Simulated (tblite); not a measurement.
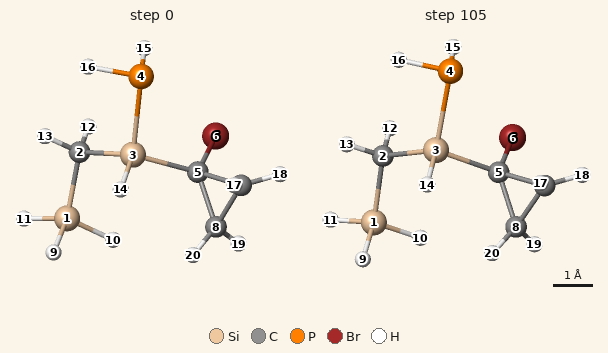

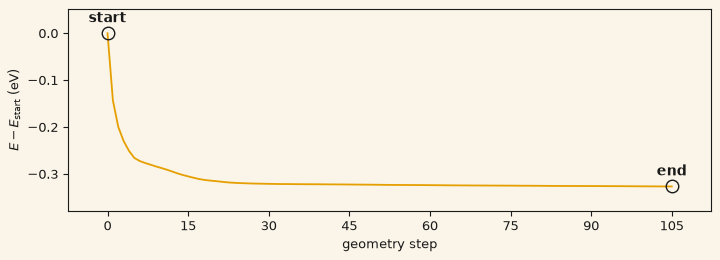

First and last geometry of a relaxation of C4H12BrPSi2, with the history of the run. Style: ball-and-stick. Shown at a tilt.

Theory: tblite 0.8.0, GFN2-xTB geometry optimisation, gas phase. 

Q: What do the curves and the structures tell?

A: It converged. After 105 geometry steps the energy has fallen by 0.326 eV. An H atom moves most after the best rigid fit: 0.31 Å. By element the largest moves are H 0.31 Å, P 0.20 Å, Si 0.20 Å, Br 0.19 Å, C 0.13 Å. Among the contacts that change: C–Si 1.825 → 1.901 Å, C–Si 1.849 → 1.909 Å, H–P 1.424 → 1.383 Å, Br–C 1.910 → 1.950 Å. Among the angles between lasting bonds that change: C–Si–P 107.9° → 116.6°, Si–C–Si 107.7° → 116.0°, C–Si–C 115.5° → 108.4°. Cost: 2.1 s on 1 thread of Arm Neoverse N1, with other jobs on the host.
